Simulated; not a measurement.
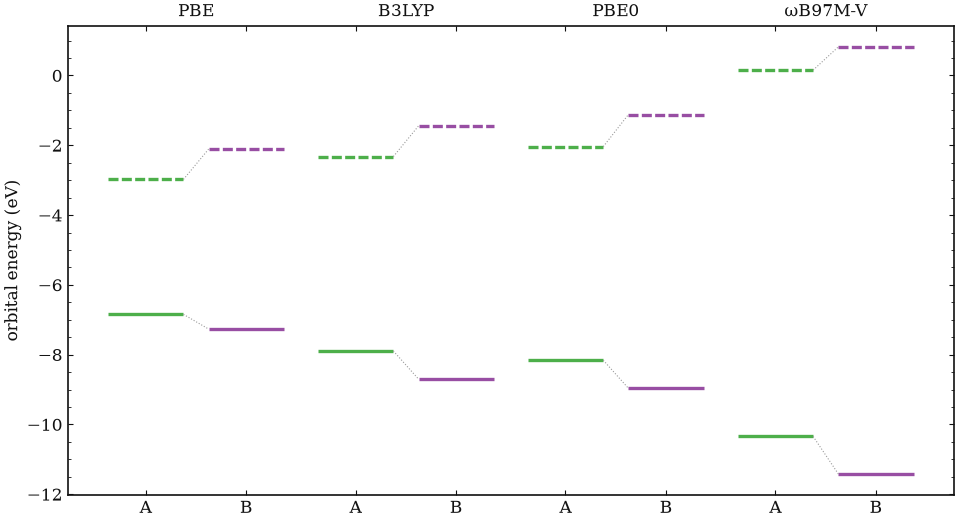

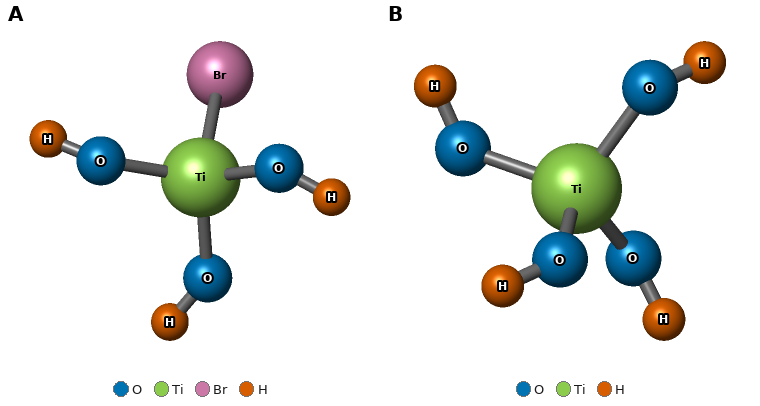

One change: A, TiH₃O₃Br (SMILES [OH][Ti]([OH])([OH])[Br]), becomes B, TiH₄O₄ (SMILES [OH][Ti]([OH])([OH])[OH]). Br on Ti is replaced by OH. HOMO (solid) and LUMO (dashed) computed in def2-TZVPP at PBE0-D4/def2-TZVP geometries, both minima by their frequencies, gas phase. Empty levels above zero depend strongly on the basis.

> What does the change do to HOMO and LUMO?

PBE: the HOMO falls by 0.42 eV, the LUMO rises by 0.87 eV, and the separation goes from 3.87 to 5.16 eV. B3LYP: the HOMO falls by 0.81 eV, the LUMO rises by 0.88 eV, and the separation goes from 5.57 to 7.26 eV. PBE0: the HOMO falls by 0.81 eV, the LUMO rises by 0.92 eV, and the separation goes from 6.12 to 7.85 eV. ωB97M-V: the HOMO falls by 1.08 eV, the LUMO rises by 0.67 eV, and the separation goes from 10.50 to 12.24 eV.

> Do the functionals agree on the effect?

They agree on the direction for both levels; the HOMO shift lies between −1.08 and −0.42 eV and the LUMO shift between 0.67 and 0.92 eV, while the separations themselves differ by up to 7.1 eV between functionals.
